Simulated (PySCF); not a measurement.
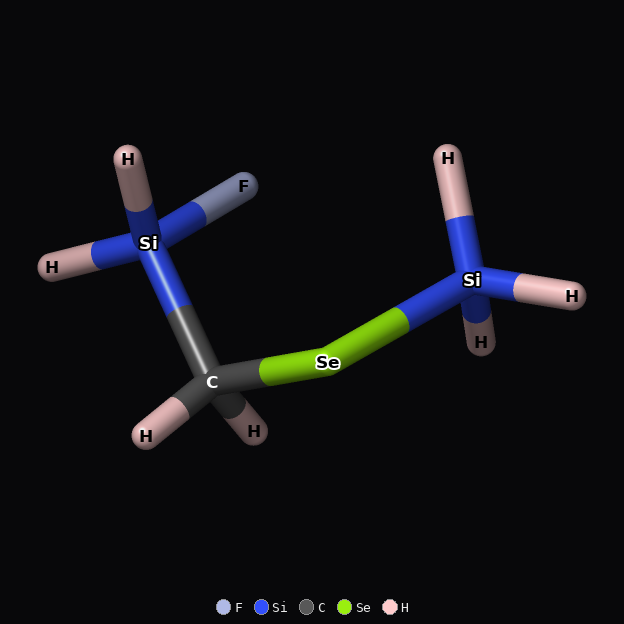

The geometry was computed by an optimisation with GFN2-xTB. No frequency run is at hand to confirm it as a minimum. Level of theory: PBE0/def2-SVPD, gas phase (PySCF 2.14.0). Excitations: vertical, linear response.

Give the dipole moment at this level.

1.25 D.

Give the mean static polarisability at this level.

93.8 bohr³.

Estimate the lowest vertical singlet excitation.

4.72 eV.

Estimate the brightest of the 8 lowest singlets.

6.81 eV.

The geometry is semi-empirical. Around Se, Si such bond lengths and angles can be off by a tenth of an ångström or more and by several degrees, and values that hang on the shape move with them.

Cost: the TDDFT PBE0/def2-SVPD run behind this (12 atoms in its input) took 47 s of wall time on one thread of Arm Neoverse N1, with a peak memory of 0.72 GiB. The host was shared with other jobs, which can slow a run.
